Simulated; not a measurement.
## GaN (F-43m): Be_Ga, q = −1

How does the lattice of GaN (F-43m) respond to Be_Ga at charge −1, and which states lie at the filling edge? The model is a cell of 54 host atoms with 1 Ga taken out and 1 Be put in.

Method: plane-wave PAW DFT, r2SCAN; relaxation of all atoms of a supercell at fixed charge in a uniform background; PAW set soft_1.

### 1. Set-up

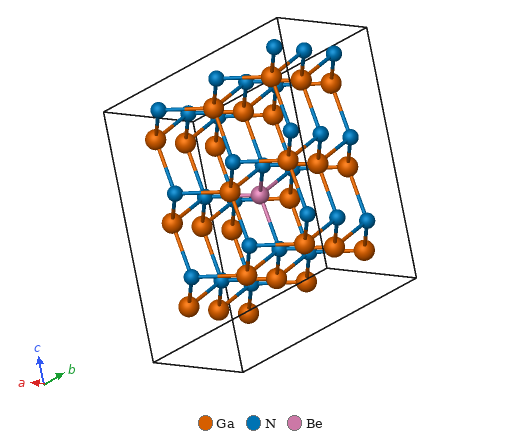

Start, viewed slightly off an axis; gallium orange, nitrogen blue, beryllium pink.

The cell holds 54 atoms: 26 Ga, 27 N and 1 Be. Cell: a = 9.542 Å, b = 9.542 Å, c = 9.542 Å, α = 60.0°, β = 60.0°, γ = 60.0°. It derives from GaN (space group F-43m). Nearest the centre at fractional (0.333, 0.667, 0.667): Be35 at 0.00 Å, N30 at 1.95 Å, N18 at 1.95 Å, N34 at 1.95 Å, N36 at 1.95 Å, Ga33 at 3.18 Å, Ga17 at 3.18 Å, Ga29 at 3.18 Å. The cell carries charge −1.

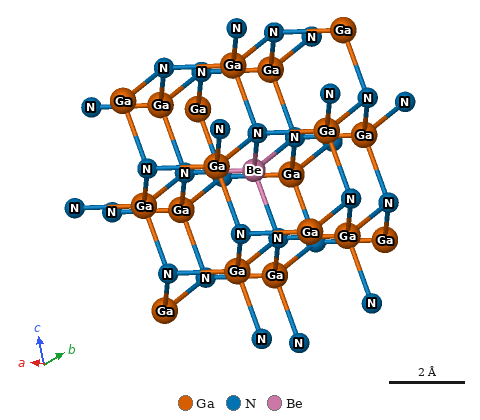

The atoms within 5 Å of the centre.

As a file:

```xyz
54
Lattice="0.0000 6.7473 6.7473 6.7473 0.0000 6.7473 6.7473 6.7473 0.0000" Properties=species:S:1:pos:R:3 pbc="T T T"
Ga    0.0000    0.0000    0.0000
N     1.1245    1.1245    1.1245
Ga    2.2491    2.2491    0.0000
N     3.3736    3.3736    1.1245
Ga    4.4982    4.4982    0.0000
N     5.6227    5.6227    1.1245
Ga    2.2491    0.0000    2.2491
N     3.3736    1.1245    3.3736
Ga    4.4982    2.2491    2.2491
N     5.6227    3.3736    3.3736
Ga    6.7473    4.4982    2.2491
N     7.8718    5.6227    3.3736
Ga    4.4982    0.0000    4.4982
N     5.6227    1.1245    5.6227
Ga    6.7473    2.2491    4.4982
N     7.8718    3.3736    5.6227
Ga    8.9964    4.4982    4.4982
N    10.1209    5.6227    5.6227
Ga    0.0000    2.2491    2.2491
N     1.1245    3.3736    3.3736
Ga    2.2491    4.4982    2.2491
N     3.3736    5.6227    3.3736
Ga    4.4982    6.7473    2.2491
N     5.6227    7.8718    3.3736
Ga    2.2491    2.2491    4.4982
N     3.3736    3.3736    5.6227
Ga    4.4982    4.4982    4.4982
N     5.6227    5.6227    5.6227
Ga    6.7473    6.7473    4.4982
N     7.8718    7.8718    5.6227
Ga    4.4982    2.2491    6.7473
N     5.6227    3.3736    7.8718
Ga    6.7473    4.4982    6.7473
N     7.8718    5.6227    7.8718
Be    8.9964    6.7473    6.7473
N    10.1209    7.8718    7.8718
Ga    0.0000    4.4982    4.4982
N     1.1245    5.6227    5.6227
Ga    2.2491    6.7473    4.4982
N     3.3736    7.8718    5.6227
Ga    4.4982    8.9964    4.4982
N     5.6227   10.1209    5.6227
Ga    2.2491    4.4982    6.7473
N     3.3736    5.6227    7.8718
Ga    4.4982    6.7473    6.7473
N     5.6227    7.8718    7.8718
Ga    6.7473    8.9964    6.7473
N     7.8718   10.1209    7.8718
Ga    4.4982    4.4982    8.9964
N     5.6227    5.6227   10.1209
Ga    6.7473    6.7473    8.9964
N     7.8718    7.8718   10.1209
Ga    8.9964    8.9964    8.9964
N    10.1209   10.1209   10.1209
```

Screening for the image-charge correction: ε∞ = 6.00, ε0 = 10.56, computed on the host (DFPT, PBEsol, on the r2SCAN cell), and a cell off the functional's own equilibrium shifts the ionic part.

The cell's shortest repeat is 9.5 Å.

### 2. Relaxation, r2SCAN

Random displacements of about 0.05 Å break the site symmetry at the start, so that the relaxation can reach a distorted minimum if there is one. Forces are taken on a 2×2×2 shifted mesh. The cell holds 1 electron more than the neutral one, with a uniform background that keeps it neutral on the whole.

Contents of qm1.relax/input.yaml:

```yaml
crystal:
  lattice:
    - [0.0, 2.24909694, 2.24909694]
    - [2.24909694, 0.0, 2.24909694]
    - [2.24909694, 2.24909694, 0.0]
  atoms:
    - { symbol: Ga, position: [0.0, 0.0, 0.0] }
    - { symbol: "N", position: [0.25, 0.25, 0.25] }
  supercell: [3, 3, 3]
  defects: [{ substitution: { at: 34, symbol: Be } }]
total_charge: -1
basis:
  ecutwfc: 500
  xc_grid: 2
hamiltonian:
  xc: r2scan
  pseudopotentials: { kind: paw, paw: { folder: soft_1 } }
kpoints:
  mp_grid: { grid: [2, 2, 2], shift: [0.5, 0.5, 0.5] }
scf:
  occupations: { method: fixed }
  max_iter: 100
output:
  forces: true
  charged_corrections:
    epsilon: 6.0
    static_epsilon: 10.56
    defect_position: [0.333333, 0.666667, 0.666667]
relax:
  f_tol: 0.02
  max_steps: 60
  random_displacement: { amplitude: 0.05, seed: 3726 }
checkpoint:
  write: "../qm1.relax.run"
  compress: false
  write_wavefunctions: false
  write_every: 100000
```

Started as:

```console
$ dft run input.yaml --threads 8 --pin off --max-ram 18841MiB --backend cpu --events-out ev --progress --plain --runs-dir out
```

Numbers of over 12 decimals in the logs are rounded to 6 here.

Output:

```text
[... repeated set-up lines and file paths are left out, and long positions are rounded to six places ...]
Engine: dft, aarch64-unknown-linux-gnu
Pseudopotentials: kind: paw
Pseudopotential: Ga, paw, valence charge 13, recommended cutoff 500 eV (meta_gga), soft_1/Ga.paw
Pseudopotential: N, paw, valence charge 5, recommended cutoff 500 eV (meta_gga), soft_1/N.paw
Pseudopotential: Be, paw, valence charge 2, recommended cutoff 500 eV (meta_gga), soft_1/Be.paw
Functional definition: r2SCAN
  parameter k0 = 0.174
  parameter k1 = 0.065
  parameter a1 = 4.9479
  exchange = r2scan_x(k0 = k0, k1 = k1, a1 = a1)
  correlation = r2scan_c
Crystal: 54 atoms, lattice volume = 614.353 Å³
Basis set: ecut = 500 eV, 15593 PW (Γ), exchange–correlation on 144×144×144 points (8 copies of the dense FFT grid, shifted against one another)
Bands: 292, of which v1, the nominal top of the filled ones, is band 238 counted from 1 (237 counted from 0)
Symmetry: 1 space group operations
k-points: 4 of 8 (time reversal used)
Non-local potential: Ga, projectors of the file, l = 0: 2, l = 1: 2, l = 2: 3, l = 3: 1
Non-local potential: N, projectors of the file, l = 0: 2, l = 1: 2, l = 2: 1
Non-local potential: Be, projectors of the file, l = 0: 2, l = 1: 2, l = 2: 1
PAW form: soft (Blöchl's): semilocal exchange-correlation on the pseudo side does not see the compensation charge
PAW frozen core: Ga, regenerated for the run's functional (the file was generated under x = pbe(κ = 0.804, μ = 0.219515), c = pbe(β = 0.066725))
PAW frozen core: N, regenerated for the run's functional (the file was generated under x = pbe(κ = 0.804, μ = 0.219515), c = pbe(β = 0.066725))
PAW frozen core: Be, regenerated for the run's functional (the file was generated under x = pbe(κ = 0.804, μ = 0.219515), c = pbe(β = 0.066725))
PAW one-centre angular grid: Ga, 590 points (default); XC on 160 Gauss nodes
PAW one-centre angular grid: N, 302 points (default); XC on 160 Gauss nodes
PAW one-centre angular grid: Be, 302 points (default); XC on 224 Gauss nodes
Initial density: superposition of atomic densities (chi_scale 0.1, normalization cell, long waves kept (reshape's long-wave potential 0.13 eV rms))
Initial wavefunctions: pseudopotential atomic-orbital guess
Functional: x = r2scan, c = r2scan; τ floored in thin density (d = 2e-4 eV/Å³)
SCF iter   1: F=—  HF=-109063.886561 eV  |F-HF|=—  |Δ(HF+E_count)|=         —  Δρ=1.10e-1  dr2=6.31e1  dr2_τ=7.73e0  ethr=3.10e-3  ⟨swp⟩=4.0  Hψ=3096  notcnv=0  defer=199
preconditioner: auto → Resta (q_TF=auto, 2.615 Å⁻¹)  ε∞=4.4  [insulator: Δε(μ)=3.205 eV  Ē_g=17.654 eV  n_scr=168 (ndim 8)  ℏωp=32.7 eV  f_vac=0.000  ε∞_Penn≈4.4]
SCF iter   2: F=—  HF=-109051.631679 eV  |F-HF|=—  |Δ(HF+E_count)|=    1.23e1  Δρ=4.95e-2  dr2=8.46e0  dr2_τ=9.84e-1  ethr=3.10e-3  ⟨swp⟩=3.0  Hψ=2252  notcnv=0  defer=202
SCF iter   3: F=—  HF=-109052.994922 eV  |F-HF|=—  |Δ(HF+E_count)|=    1.36e0  Δρ=1.76e-2  dr2=1.41e0  dr2_τ=9.64e-2  ethr=1.78e-3  ⟨swp⟩=2.0  Hψ=987  notcnv=0  defer=202
SCF iter   4: F=—  HF=-109052.978699 eV  |F-HF|=—  |Δ(HF+E_count)|=   1.62e-2  Δρ=3.02e-3  dr2=4.71e-2  dr2_τ=3.25e-3  ethr=2.96e-4  ⟨swp⟩=2.0  Hψ=1274  notcnv=0  defer=206
SCF iter   5: F=—  HF=-109053.002878 eV  |F-HF|=—  |Δ(HF+E_count)|=   2.42e-2  Δρ=2.42e-3  dr2=1.88e-2  dr2_τ=7.11e-4  ethr=9.90e-6  ⟨swp⟩=2.0  Hψ=1929  notcnv=0  defer=208
SCF iter   6: F=—  HF=-109052.992802 eV  |F-HF|=—  |Δ(HF+E_count)|=   1.01e-2  Δρ=3.12e-4  dr2=6.82e-4  dr2_τ=3.30e-5  ethr=3.95e-6  ⟨swp⟩=2.0  Hψ=1933  notcnv=0  defer=208
SCF iter   7: F=—  HF=-109052.992917 eV  |F-HF|=—  |Δ(HF+E_count)|=   1.15e-4  Δρ=1.35e-4  dr2=1.08e-4  dr2_τ=1.69e-5  ethr=1.43e-7  ⟨swp⟩=2.0  Hψ=2079  notcnv=0  defer=201
SCF iter   8: F=—  HF=-109052.992921 eV  |F-HF|=—  |Δ(HF+E_count)|=   3.92e-6  Δρ=4.76e-5  dr2=1.21e-5  dr2_τ=1.03e-6  ethr=2.26e-8  ⟨swp⟩=2.0  Hψ=1913  notcnv=0  defer=201
SCF iter   9: F=-109052.992926 eV  HF=-109052.992926 eV  |F-HF|=6.57e-7  |Δ(HF+E_count)|=   5.19e-6  Δρ=1.72e-5  dr2=1.82e-6  dr2_τ=1.30e-7  ethr=2.10e-9  ⟨swp⟩=3.8  Hψ=3105  notcnv=0
SCF 1 converged in 9 iterations: F = -109052.992926 eV  dr2 = 1.82e-6
  greatest PAW one-centre occupation: 0.994 electrons in one spin orbital (limit 2), on the Ga atom at site 16 (counted from 0), in its partial waves of l = 2
relax step   1: F+E_penalty+E_count = -109052.99292567 eV  Δ(F+E_penalty+E_count) = +0.000e0 eV  max|allowed force component| = 1.958e0 eV/Å  Δτ_max = 0.0000 Å  (9 SCF iters, dr2 threshold 1.00e-5 eV, accepted)
[... the SCF cycles and remarks between the steps are left out from here to the last step ...]
relax step   2: F+E_penalty+E_count = -109054.40613967 eV  Δ(F+E_penalty+E_count) = -1.413e0 eV  max|allowed force component| = 9.545e-1 eV/Å  Δτ_max = 0.1204 Å  (6 SCF iters, dr2 threshold 1.00e-4 eV, accepted)
relax step   3: F+E_penalty+E_count = -109054.80941220 eV  Δ(F+E_penalty+E_count) = -4.033e-1 eV  max|allowed force component| = 7.323e-2 eV/Å  Δτ_max = 0.0440 Å  (6 SCF iters, dr2 threshold 5.69e-5 eV, accepted)
SCF iter   1: F=—  HF=-109054.810436 eV  |F-HF|=—  |Δ(HF+E_count)|=         —  Δρ=7.39e-4  dr2=1.35e-3  dr2_τ=3.19e-3  ethr=3.54e-6  ⟨swp⟩=4.2  Hψ=2402  notcnv=0  defer=208
SCF iter   2: F=—  HF=-109054.811657 eV  |F-HF|=—  |Δ(HF+E_count)|=   1.22e-3  Δρ=3.83e-4  dr2=3.27e-4  dr2_τ=5.25e-6  ethr=2.83e-7  ⟨swp⟩=2.0  Hψ=2232  notcnv=0  defer=208
SCF iter   3: F=—  HF=-109054.811649 eV  |F-HF|=—  |Δ(HF+E_count)|=   8.15e-6  Δρ=6.38e-5  dr2=2.57e-5  dr2_τ=3.06e-6  ethr=6.87e-8  ⟨swp⟩=2.0  Hψ=1835  notcnv=0  defer=193
SCF iter   4: F=—  HF=-109054.811619 eV  |F-HF|=—  |Δ(HF+E_count)|=   3.02e-5  Δρ=2.68e-5  dr2=3.87e-6  dr2_τ=5.82e-7  ethr=5.39e-9  ⟨swp⟩=2.0  Hψ=1924  notcnv=0  defer=193
SCF iter   5: F=—  HF=-109054.811619 eV  |F-HF|=—  |Δ(HF+E_count)|=   4.22e-8  Δρ=1.11e-5  dr2=8.46e-7  dr2_τ=1.75e-8  ethr=8.14e-10  ⟨swp⟩=2.0  Hψ=1889  notcnv=0  defer=193
SCF iter   6: F=—  HF=-109054.811619 eV  |F-HF|=—  |Δ(HF+E_count)|=   9.02e-8  Δρ=4.29e-6  dr2=1.19e-7  dr2_τ=7.22e-9  ethr=1.78e-10  ⟨swp⟩=2.0  Hψ=1927  notcnv=0  defer=193
SCF iter   7: F=-109054.811619 eV  HF=-109054.811619 eV  |F-HF|=2.44e-9  |Δ(HF+E_count)|=   3.00e-8  Δρ=1.89e-6  dr2=2.01e-8  dr2_τ=8.84e-10  ethr=2.10e-11  ⟨swp⟩=4.0  Hψ=3499  notcnv=0
SCF 4 converged in 7 iterations: F = -109054.811619 eV  dr2 = 2.01e-8
relax step   4: F+E_penalty+E_count = -109054.81161889 eV  Δ(F+E_penalty+E_count) = -2.207e-3 eV  max|allowed force component| = 7.305e-3 eV/Å  Δτ_max = 0.0050 Å  (7 SCF iters, accepted)
NSCF: frozen V_eff on 4 k-points
the band table was solved once a step of the walk had ended and its energy, with any forces and stress, was formed, with the checks that follow a solve (4522 applications of the Hamiltonian). They found nothing against the state; [...]
iter 1 solved again at ethr=4.23e-12 eV; its pass at ethr=3.10e-3 eV (dr2=2.01e-8 eV) is discarded
SCF iter   1: F=—  HF=-109054.811619 eV  |F-HF|=—  |Δ(HF+E_count)|=         —  Δρ=1.89e-6  dr2=2.01e-8  dr2_τ=8.84e-10  ethr=4.23e-12  ⟨swp⟩=1.5  Hψ=3674  notcnv=0
SCF iter   2: F=-109054.811619 eV  HF=-109054.811619 eV  |F-HF|=2.17e-9  |Δ(HF+E_count)|=   4.47e-9  Δρ=1.11e-6  dr2=6.79e-9  dr2_τ=2.03e-10  ethr=4.23e-12  ⟨swp⟩=2.0  Hψ=2136  notcnv=0
SCF 5 converged in 2 iterations: F = -109054.811619 eV  dr2 = 6.79e-9
NSCF: frozen V_eff on 4 k-points
the band table was solved once a step of the walk had ended and its energy, with any forces and stress, was formed, with the checks that follow a solve (3532 applications of the Hamiltonian). They found nothing against the state; [...]
SCF converged after 2 iterations
Free energy (F): -109054.811619 eV
Harris-Foulkes:  -109054.811619 eV  (|F-HF|=2.17e-9)
Internal energy: -109054.811619 eV  (E = F + TS)
E sigma→0 (E₀):  -109054.811619 eV
Fermi energy:    9.176634 eV
--- Per-component energies (eV) ---
  E_band       = -485.050552
  E_kinetic    = 6405.004062
  E_local      = -37735.182749  (includes V_loc(G=0)·N_el)
  E_nonlocal   = -1342.034355
  E_hartree    = 23755.887250
  E_xc         = -3097.370385
  E_vxc        = -3756.352601  (∫ρ·V_xc dr)
  E_paw        = -55864.757081  (= ΣΔE_a)
  E_vpaw       = -11773.558369  (= ΣTr[D̂ρ^β])
  E_aug_tail   = 0.000422  (compensation charges beyond the density's cutoff)
  E_vtau       = 205.298809  (kinetic-family band-sum trace: ∫τ·v_τ [+ j·A + Jᵃ·Aᵃ] dr)
  E_ewald      = -41158.568808
  E_core_change = -17.789976  (= ΣΔE_core)
  E_smearing   = -0.000000  (= −TS)
  E_closure    = 0.000000  (closes the sum)
  E_deformation_potential = -17.819670  (in the stress; not in F)
  Σ components = -109054.811619   (vs F -109054.811619, Δ=0.00e0)
--- Forces (eV/Å), atoms counted from 1 ---
  atom   1  Ga    -0.00034968     0.00034000     0.00035970
  atom   2  N      0.00105319    -0.00032221    -0.00040374
  [... 14 atoms left out ...]
  atom  17  Ga    -0.00012356    -0.00086922    -0.00064609
  atom  18  N      0.00626056    -0.00193103    -0.00201776
  [... 6 atoms left out ...]
  atom  25  Ga    -0.00089985    -0.00066937     0.00058206
  [... 3 atoms left out ...]
  atom  29  Ga    -0.00056114     0.00017842    -0.00129212
  atom  30  N     -0.00223133     0.00663085    -0.00196377
  [... 2 atoms left out ...]
  atom  33  Ga    -0.00059887    -0.00023825     0.00054928
  atom  34  N     -0.00263504    -0.00313362     0.00726488
  atom  35  Be    -0.00305549    -0.00250998    -0.00286243
  atom  36  N      0.00186064     0.00148013     0.00204832
  [... 10 atoms left out ...]
  atom  47  Ga     0.00013685    -0.00040355    -0.00071603
  [... 7 atoms left out ...]
  max |Σ_I F_I| component: 2.27e-3 eV/Å
--- Charged-cell corrections in eV (Makov–Payne, q = -1.000 e, ε = 10.560) ---
  F (periodic)     = -109054.811619  (uncorrected; the corrections below are reported, never added to it)
  E_corr1          = +0.231646  (monopole, q²α_M/2εL)
  F Makov-Payne    = -109054.579973  (F + E_corr1; no measured alignment; for a localised charge, not one spread in a band: unchecked)
  no potential alignment in this run, which stands beside a crystal: run the host's input off dft write-host-input, and read the two finished runs by dft place-levels (neither reads a slab, a wire or a sheet, whose cell leaves a vacuum)
--- Band table (eV) ---
  k-point 0: bands = ["-7.4555", "-6.9895", "-6.8163", "-6.8129", [... 284 left out ...] "18.5874", "18.7451", "19.3969", "19.8290"]
  k-point 1: bands = ["-7.2797", "-7.1098", "-6.9752", "-6.8758", [... 284 left out ...] "18.2859", "18.8360", "19.0101", "19.1342"]
  [... further k-points left out ...]
--- Relaxed structure (4 steps of the walk, 4 accepted, 0 SCFs on fresh bases) ---
  F+E_penalty+E_count = -109054.81161889 eV   max|allowed force component| = 7.305e-3 eV/Å
  atoms:
    - { symbol: Ga, position: [0.001042, -0.000387, -0.000816] }
    - { symbol: N, position: [0.083881, 0.083366, 0.082942] }
    [... 14 atoms left out ...]
    - { symbol: Ga, position: [0.004779, 0.667532, 0.667107] }
    - { symbol: N, position: [0.098161, 0.745297, 0.744859] }
    [... 6 atoms left out ...]
    - { symbol: Ga, position: [0.334846, 0.337440, -0.006244] }
    [... 3 atoms left out ...]
    - { symbol: Ga, position: [0.334876, 0.337435, 0.667103] }
    - { symbol: N, position: [0.412622, 0.430827, 0.744864] }
    [... 2 atoms left out ...]
    - { symbol: Ga, position: [0.334866, 0.667533, 0.337012] }
    - { symbol: N, position: [0.412624, 0.745290, 0.430406] }
    - { symbol: Be, position: [0.334023, 0.666676, 0.666223] }
    - { symbol: N, position: [0.412621, 0.745276, 0.744858] }
    [... 10 atoms left out ...]
    - { symbol: Ga, position: [0.661509, 0.337438, 0.667097] }
    [... 7 atoms left out ...]
```

Elapsed: 1.7 min, on 8 threads of Arm Neoverse V2, shared host; peak memory 4.7 GiB; 13 min of CPU time.

Relaxation path:

```csv
step,energy less that of the first step (eV),largest force component (eV/Å)
1,0.0000,1.9580
2,-1.4132,0.9545
3,-1.8165,0.0732
4,-1.8187,0.0073
```

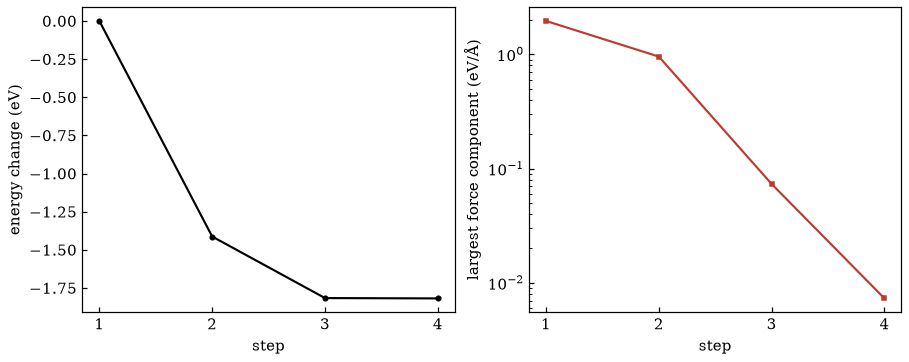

Energy and largest force along the relaxation.

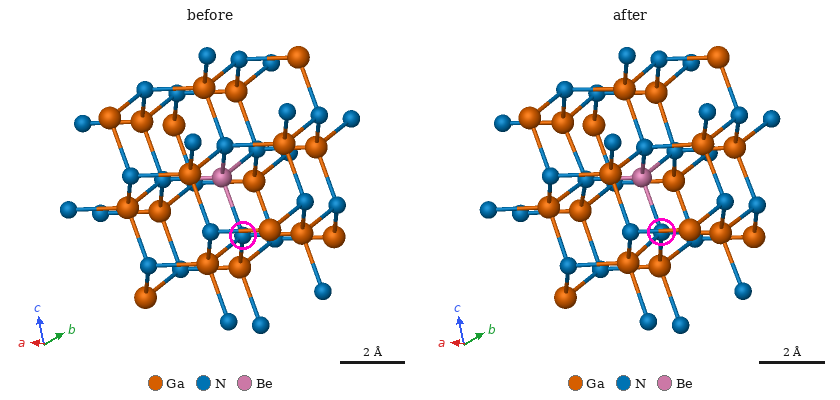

Before and after: the atoms that start within 5 Å of the centre. N34, which moves most, is ringed if it is among them.

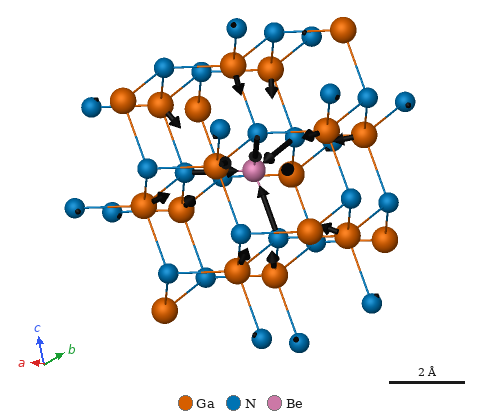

Displacements in the relaxation from the typed sites near the centre, exaggerated, the mean shift taken out; the longest in the cell stands for 0.11 Å.

The atoms that moved most (Å, from the sites as typed, ahead of the random displacement, the mean shift of all atoms taken out):

```csv
atom,dx,dy,dz,length
N34,0.064,0.064,-0.064,0.110
N18,-0.064,0.064,0.064,0.110
N30,0.064,-0.064,0.064,0.110
N36,-0.064,-0.064,-0.064,0.110
Ga17,0.012,0.034,0.034,0.049
Ga29,0.033,0.012,0.034,0.049
Ga33,0.034,0.034,0.012,0.049
Ga23,-0.034,0.012,-0.034,0.049
```

The largest force component ends at 0.0073 eV/Å, within the tolerance of 0.02 eV/Å. The energy fell by 1.82 eV, counted from the randomly displaced start.

Neighbours of Be35 at the end:

```csv
atom,distance (Å)
N34,1.837
N36,1.837
N30,1.838
N18,1.838
Ga51,3.133
Ga53,3.133
Ga23,3.133
Ga33,3.133
Ga21,3.133
Ga47,3.133
Ga31,3.133
Ga17,3.133
Ga29,3.133
Ga5,3.134
Ga25,3.134
Ga13,3.134
```

### 3. Outcome

| Property | Result |
| --- | --- |
| charge | −1 |
| total moment | none, the run has no spin polarisation |
| energy gained in the first finished relaxation of this state as set up | 1.82 eV, from the randomly displaced start |
| largest displacement from the ideal sites | 0.11 Å |
| neighbours of Be35 | N 1.84, N 1.84, N 1.84, N 1.84, Ga 3.13, Ga 3.13, Ga 3.13, Ga 3.13, Ga 3.13, Ga 3.13, Ga 3.13, Ga 3.13, Ga 3.13, Ga 3.13 Å |
| move of Be35 off its site | 0.00 Å |

**Reading.** At charge −1 the cell relaxes by 1.82 eV from its start (a figure that depends in part on that start) in its first finished relaxation; after the last one (r2SCAN) atoms stand up to 0.11 Å from the ideal sites. The energy fell by 1.819 eV from the randomly displaced start; against the sites as typed, N34 ends farthest off, by 0.11 Å, once the mean shift is taken out. The character of the states at the filling edge was not obtained, because no run with that analysis finished for this charge. Keep in mind: r2SCAN makes the gap too small and tends to spread out bound carriers.

[Logs are printed without paths, hosts, clocks, repeated set-up lines and the standing remarks that a program may print on its own settings, such as how far it seeks lower states.]

[Hosts, paths, dates, database ids (printed as entryN), source tags and the programs' standing remarks are cut or masked in the printed files.]

[A defect's name tells the site on which it was built; relaxed atoms can leave that site.]

[For some hosts the program warned that the k-mesh of the response run may be too coarse for force constants and the static dielectric constant; such warnings are not shown here.]
